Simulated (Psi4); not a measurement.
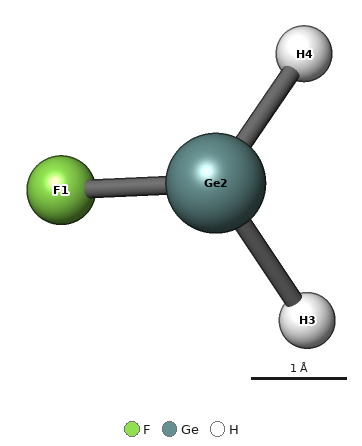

Figure 1. The structure as given in the input (ball-and-stick view, seen on its broad side; atoms are numbered from 1 in the order of the input). Sticks mark near contacts. Bond lengths as drawn: F–Ge 1.94 Å and Ge–H 1.95 Å.

## Single-point calculation, with input and output: GeH$_{2}$F (charge −1)

- system: GeH$_{2}$F, charge −1
- method: CAM-B3LYP/def2-SVP, RKS (Psi4 1.11)

The geometry comes from this level: GFN2-xTB.

### Input (input.in)
```
memory 1.6 GB

molecule system {
  -1 1
  F      0.083660    -0.585730     1.616660
  Ge     0.551710    -0.433670    -0.262640
  H     -1.254550    -0.490040    -0.992470
  H      0.619180     1.509430    -0.361540
  symmetry c1
}

set {
  basis                def2-SVP
  puream               true
  scf_type             df
  dft_radial_points    99
  dft_spherical_points 590
  df_basis_scf         cc-pvqz-jkfit
}

result = energy('cam-b3lyp')
print_variables()
```

Run as:
```bash
psi4 -i input.in -o input.out -n 1
```

### What the program printed
```
Psi4 1.11 release

   => Loading Basis Set <=

    Name: DEF2-SVP
    Role: ORBITAL
    Keyword: BASIS

         ---------------------------------------------------------
                                   SCF
                              RKS Reference
                        1 Threads,   1525 MiB Core
         ---------------------------------------------------------

  ==> Geometry <==

    Molecular point group: c1
    Full point group: C1

    Geometry (in Angstrom), charge = -1, multiplicity = 1:

       Center              X                  Y                   Z               Mass
    ------------   -----------------  -----------------  -----------------  -----------------
         F           -0.355925148380    -0.141659188293     1.512012915302    18.998403162730
         GE           0.112124851620     0.010400811707    -0.367287084698    73.921177761000
         H           -1.694135148380    -0.045969188293    -1.097117084698     1.007825032230
         H            0.179594851620     1.953500811707    -0.466187084698     1.007825032230

  Running in c1 symmetry.

  Rotational constants: A =      2.28533  B =      0.27477  C =      0.27214 [cm^-1]
  Rotational constants: A =  68512.46176  B =   8237.35480  C =   8158.59512 [MHz]
  Nuclear repulsion =   99.273752697918269

  Charge       = -1
  Multiplicity = 1
  Electrons    = 44
  Nalpha       = 22
  Nbeta        = 22

  ==> Algorithm <==

  SCF Algorithm Type is DF.
  DIIS enabled.
  MOM disabled.
  Fractional occupation disabled.
  Guess Type is SAD.
  Energy threshold   = 1.00e-06
  Density threshold  = 1.00e-06
  Integral threshold = 1.00e-12

  ==> Primary Basis <==

  Basis Set: DEF2-SVP
    Blend: DEF2-SVP
    Number of shells: 24
    Number of basis functions: 56
    Number of Cartesian functions: 60
    Spherical Harmonics?: true
    Max angular momentum: 2

  ==> DFT Potential <==

   => LibXC <=

    Version 7.1.2

   => Composite Functional: CAM-B3LYP <=

    CAM-B3LYP Hyb-GGA Exchange-Correlation Functional

    Deriv               =              1
    GGA                 =           TRUE
    Meta                =          FALSE

    Exchange Hybrid     =           TRUE
    MP2 Hybrid          =          FALSE

   => Exchange Functionals <=

    0.3500         Becke 88 [omega = 0.3300]
    0.4600   Short-range recipe for B88 functional - erf [omega = 0.3300]

   => Exact (HF) Exchange <=

    0.4600            HF,LR [omega = 0.3300]
    0.1900               HF

   => Correlation Functionals <=

    0.1900   Vosko, Wilk & Nusair (VWN5)
    0.8100   Lee, Yang & Parr

   => LibXC Density Thresholds  <==

    XC_HYB_GGA_XC_CAM_B3LYP:  1.00E-14

   => Molecular Quadrature <=

    Radial Scheme          =       TREUTLER
    Pruning Scheme         =           NONE
    Nuclear Scheme         =       TREUTLER

    Blocking Scheme        =         OCTREE
    BS radius alpha        =              1
    Pruning alpha          =              1
    Radial Points          =             99
    Spherical Points       =            590
    Total Points           =         224039
    Total Blocks           =           1684
    Max Points             =            256
    Max Functions          =             55
    Weights Tolerance      =       1.00E-15

   => Loading Basis Set <=

    Name: CC-PVQZ-JKFIT
    Role: JKFIT
    Keyword: DF_BASIS_SCF

  ==> Integral Setup <==

  DFHelper Memory: AOs need 0.032 GiB; user supplied 0.847 GiB.
  SCF_SUBTYPE=INCORE selected. In-core MEM_DF algorithm will be used.
  Using in-core AOs.

  ==> MemDFJK: Density-Fitted J/K Matrices <==

    J tasked:                   Yes
    K tasked:                   Yes
    wK tasked:                  Yes
    Omega:                3.300E-01
    Memory [MiB]:               867
    Algorithm:                 Core
    Schwarz Cutoff:           1E-12
    Mask sparsity (%):       0.3189
    Fitting Condition:        1E-10

   => Auxiliary Basis Set <=

  Basis Set: CC-PVQZ-JKFIT
    Blend: CC-PVQZ-JKFIT
    Number of shells: 106
    Number of basis functions: 426
    Number of Cartesian functions: 564
    Spherical Harmonics?: true
    Max angular momentum: 5

  Cached 100.0% of DFT collocation blocks in 0.271 [GiB].

  Minimum eigenvalue in the overlap matrix is 3.7288074733E-02.
  Reciprocal condition number of the overlap matrix is 1.1747991239E-02.
    Using symmetric orthogonalization.

  ==> Pre-Iterations <==

  SCF Guess: Superposition of Atomic Densities via on-the-fly atomic UHF (no occupation information).

   -------------------------
    Irrep   Nso     Nmo
   -------------------------
     A         56      56
   -------------------------
    Total      56      56
   -------------------------

  ==> Iterations <==

                           Total Energy        Delta E     RMS |[F,P]|

   @DF-RKS iter SAD: -2173.57895297690902   -2.17358e+03   0.00000e+00
   @DF-RKS iter   1: -2176.25131377661864   -2.67236e+00   4.25158e-02 DIIS/ADIIS
   @DF-RKS iter   2: -2175.16193719755256    1.08938e+00   7.10874e-02 DIIS/ADIIS
   @DF-RKS iter   3: -2177.78696625356588   -2.62503e+00   3.65466e-03 DIIS/ADIIS
   @DF-RKS iter   4: -2177.80463014868883   -1.76639e-02   1.29714e-03 DIIS/ADIIS
   @DF-RKS iter   5: -2177.80710325477139   -2.47311e-03   4.79383e-04 DIIS/ADIIS
   @DF-RKS iter   6: -2177.80736461613151   -2.61361e-04   6.03960e-05 DIIS
   @DF-RKS iter   7: -2177.80737330676129   -8.69063e-06   8.71948e-06 DIIS
   @DF-RKS iter   8: -2177.80737359800696   -2.91246e-07   1.71095e-06 DIIS
   @DF-RKS iter   9: -2177.80737361890988   -2.09029e-08   3.81682e-07 DIIS
  Energy and wave function converged.

  ==> Post-Iterations <==

   Electrons on quadrature grid:
      Ntotal   =   44.0000000425 ; deviation = 4.246e-08

    Orbital Energies [Eh]
    ---------------------

    Doubly Occupied:

       1A   -398.555073     2A    -49.614031     3A    -44.150445
       4A    -44.150057     5A    -44.149215     6A    -24.460480
       7A     -6.072223     8A     -4.248655     9A     -4.246868
      10A     -4.243754    11A     -1.072510    12A     -1.069296
      13A     -1.067160    14A     -1.065370    15A     -1.064576
      16A     -0.911693    17A     -0.343461    18A     -0.210125
      19A     -0.205499    20A     -0.197591    21A     -0.112445
      22A     -0.061046

    Virtual:

      23A      0.243614    24A      0.253300    25A      0.268706
      26A      0.459070    27A      0.583396    28A      0.618393
      29A      0.625028    30A      0.667724    31A      0.695273
      32A      0.703725    33A      0.712962    34A      0.751129
      35A      0.927381    36A      0.949753    37A      1.509755
      38A      1.540968    39A      1.547756    40A      1.749277
      41A      1.780376    42A      1.784039    43A      1.831546
      44A      2.002504    45A      2.066052    46A      2.125385
      47A      2.690649    48A      2.691061    49A      2.695042
      50A      2.787916    51A      2.812230    52A      3.442261
      53A      3.445902    54A      3.475603    55A      3.475994
      56A      3.566837

    Final Occupation by Irrep:
              A
    DOCC [    22 ]
    NA   [    22 ]
    NB   [    22 ]

  @DF-RKS Final Energy: -2177.80737361890988

   => Energetics <=

    Nuclear Repulsion Energy =             99.2737526979182690
    One-Electron Energy =               -3243.2488025157199445
    Two-Electron Energy =                1036.2910649572847888
    DFT Exchange-Correlation Energy =     -70.1233887583932187
    Empirical Dispersion Energy =           0.0000000000000000
    VV10 Nonlocal Energy =                  0.0000000000000000
    Total Energy =                      -2177.8073736189098781

Computation Completed

Properties will be evaluated at   0.000000,   0.000000,   0.000000 [a0]

Properties computed using the SCF density matrix

 Multipole Moments:

 ------------------------------------------------------------------------------------
     Multipole            Electronic (a.u.)      Nuclear  (a.u.)        Total (a.u.)
 ------------------------------------------------------------------------------------

 L = 1.  Multiply by 2.5417464519 to convert [e a0] to [Debye]
 Dipole X            :          2.9178186           -2.1351475            0.7826712
 Dipole Y            :         -2.5053825            1.8243887           -0.6809939
 Dipole Z            :         -0.7039332            0.5510921           -0.1528411
 Magnitude           :                                                    1.0486597

 ------------------------------------------------------------------------------------

	total time  =          6 seconds =       0.10 minutes

  Variable Map:
  ----------------------------------------------------------------------------
  "CURRENT ENERGY"              =>   -2177.807373618910
  "CURRENT REFERENCE ENERGY"    =>   -2177.807373618910
  "DD SOLVATION ENERGY"         =>       0.000000000000
  "DFT FUNCTIONAL TOTAL ENERGY" =>   -2177.807373618910
  "DFT TOTAL ENERGY"            =>   -2177.807373618910
  "DFT VV10 ENERGY"             =>       0.000000000000
  "DFT XC ENERGY"               =>     -70.123388758393
  "GRID ELECTRONS ALPHA"        =>      22.000000021228
  "GRID ELECTRONS BETA"         =>      22.000000021228
  "GRID ELECTRONS TOTAL"        =>      44.000000042456
  "NUCLEAR REPULSION ENERGY"    =>      99.273752697918
  "ONE-ELECTRON ENERGY"         =>   -3243.248802515720
  "PCM POLARIZATION ENERGY"     =>       0.000000000000
  "PE ENERGY"                   =>       0.000000000000
  "SCF ITERATION ENERGY"        =>   -2177.807373618910
  "SCF ITERATIONS"              =>       9.000000000000
  "SCF TOTAL ENERGY"            =>   -2177.807373618910
  "TWO-ELECTRON ENERGY"         =>    1036.291064957285
  "XC GRID RADIAL POINTS"       =>      99.000000000000
  "XC GRID SPHERICAL POINTS"    =>     590.000000000000
  "XC GRID TOTAL POINTS"        =>  224039.000000000000

  Array Variable Map:
  ----------------------------------------------------------------------------
  "CURRENT DIPOLE"              =>       0.782671151428 ... -0.152841116291 1 by 3
  "SCF DIPOLE"                  =>       0.782671151428 ... -0.152841116291 1 by 3
  "SCF TOTAL ENERGIES"          =>   -2173.578952976909 ... -2177.807373618910 1 by 10

    Psi4 run time: 0:00:06.55
```

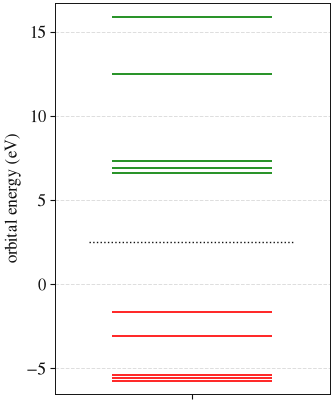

Figure 2. Orbital energies near the frontier; the dotted line parts filled from empty levels, and levels within 0.02 eV of each other stand side by side. Highest filled −1.66 eV, lowest empty 6.63 eV, 8.29 eV apart.

### Summary

```tsv
quantity	value
outcome	converged
total energy	−2177.807374 hartree
basis functions	56
HOMO	−1.66 eV
LUMO	6.63 eV
hardware	1 thread of Intel Xeon @ 2.50GHz (Skylake/Cascade Lake), 96 GiB of memory available, shared host
wall time	8.1 s
peak memory	0.54 GiB
```
